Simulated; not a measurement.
## Ligand exchange: SiH3F + B(CH3)2(SH) → SiH3(SH) + B(CH3)2F

Species: SiH3F `F[SiH3]`, singlet; B(CH3)2(SH), singlet; SiH3(SH) (sulfanylsilane), singlet; B(CH3)2F, singlet. The partners trade F for SH: Si–F and B–SH bonds give way to Si–SH and B–F.

Shapes, held fixed at every level: PBE0-D4/def2-TZVP. Programs: an electronic-structure code. The zero-point and thermal change to 298 K, harmonic and unscaled (PBE0-D4/def2-TZVP), is -1.9 kJ/mol.

| level | kind | ΔH(298 K) (kJ/mol) | less CCSD(T)/CBS estimate | core time (sum over the molecules) |
| --- | --- | --- | --- | --- |
| r2SCAN-D4/def2-TZVPP | meta-GGA | +6.1 | -5.9 | 32 s |
| BHLYP-D4/def2-TZVPP | global hybrid | +7.1 | -4.9 | 19 s |
| r2SCAN0-D4/def2-TZVPP | global hybrid | +5.3 | -6.7 | 33 s |
| CCSD(T)/def2-SVP | coupled cluster or CI | -2.6 | -14.6 | 17 s |
| CCSD(T)/def2-TZVPP | coupled cluster or CI | +10.3 | -1.7 | 7.5 min |
| CCSD/def2-TZVPP | coupled cluster or CI | +8.9 | -3.1 | – |
| CCSD(T)/CBS estimate | coupled cluster or CI | +12.0 | 0.0 | 9.7 min |

The highest level, CCSD(T)/CBS estimate, gives ΔH(298 K) = +12.0 kJ/mol; the levels span -2.6 to +12.0. They disagree on the sign: 6 of 7 are positive. The column of differences is taken from that level and isn't an error. No measured value is set beside it here. The CBS estimate extrapolates MP2 from def2-TZVPP and def2-QZVPP and adds CCSD(T) − MP2 in the triple-zeta set, cores frozen. Core time is wall time times threads, on shared x86 and Arm servers, and rough.

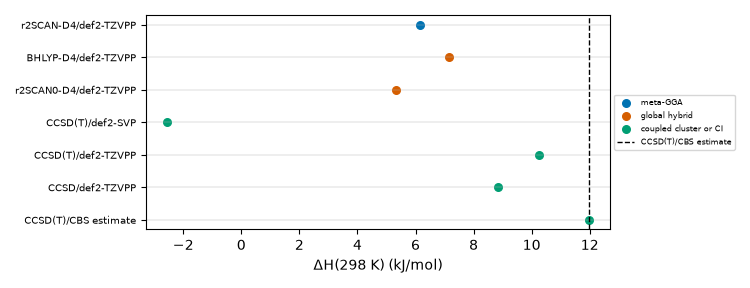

The values of the table, level by level.

Timing: 24 of the runs behind this (inputs of 5 to 11 atoms) took 0.25 s to 2.7 min of wall time each (median 3 s), on 2 to 4 threads of Arm Neoverse V2 (where recorded). For example: CCSD(T)/def2-SVP single point (4 runs), 0.25 to 4.4 s each; PBE0-D4/def2-TZVP vibrational analysis (4 runs), 7.5 s to 2.7 min each. Each time covers all that its run computed. Some hosts were shared with other jobs. The program was a development build.
